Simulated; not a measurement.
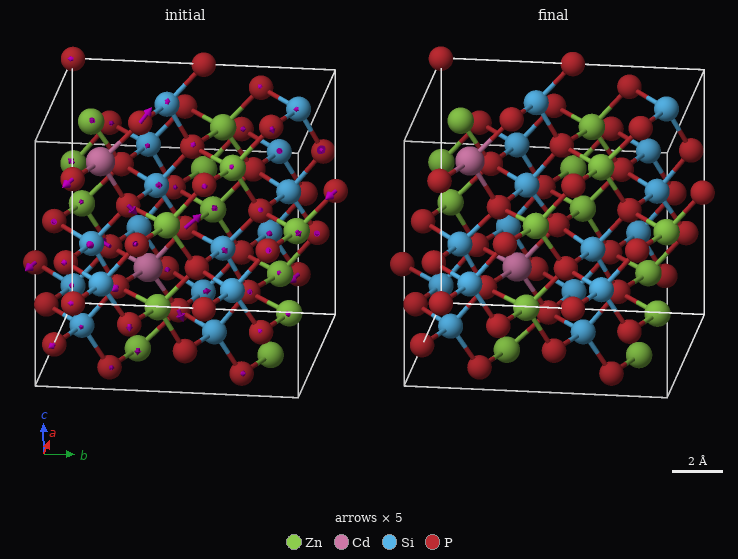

The structure of crystalline Zn14Cd2Si16P32 (a generated structure, set up in P1) before (left) and after (right) a relaxation, at one scale. The purple arrows give the displacements, 5 times their true length.

Style: ball-and-stick. Shown: the cell of the calculation (origin shifted), from a free direction.

Method: DFT, PBEsol, PAW, plane waves. Set-up: plane-wave cutoff 420 eV; k-point mesh 1 × 1 × 1; mesh shifted by (0.25, 0.25, 0.25); no spin polarisation; cell relaxed at fixed alpha, beta, gamma; force threshold 0.03 eV/Å; at most 80 steps.

**Describe what moved and what it gained.**

The energy falls by 18.9 meV per atom in 3 accepted moves (5 points after the start). The largest force component goes from 1.5 to 0.0044 eV/Å. The pressure goes from 0.42 to 0.00 GPa. The line search rejected the trial step at point 3 of the run, counted from 0. The SCF was repeated once at an unchanged geometry on a basis and grid sized afresh for the cell, which shifted the energy by less than 0.05 meV per atom at most. The atom that moves furthest relative to the cell is a P atom (0.18 Å along [2 3 2]). By element the largest moves are P 0.18 Å, Si 0.08 Å, Zn 0.06 Å, Cd 0.03 Å. Cell: a 10.775 → 10.772 Å (0.0 %), b unchanged at 10.775 Å, c 10.452 → 10.463 Å (+0.1 %). Volume +0.1 %. Among the contacts that change: Cd–P 2.321 → 2.484 Å, Cd–P 2.349 → 2.495 Å, Cd–P 2.377 → 2.498 Å, Cd–P 2.404 → 2.495 Å. Bond angles that change, for instance: P–Zn–P 110.3° → 104.0°, P–Si–P 112.1° → 106.1°, Si–P–Si 111.2° → 116.1°. The space group stays P1 (No. 1).

Time and hardware: the run behind this (64 atoms in its input) took 9.9 s on one NVIDIA GB300 GPU, with 8 threads of Arm Neoverse V2. Command: `dft run in.yaml --threads 8 --pin off --max-ram 118750MiB --runs-dir r --events-out ev --progress --plain --backend cuda --devices 0,`. The host was shared with other jobs. The program was a development build.
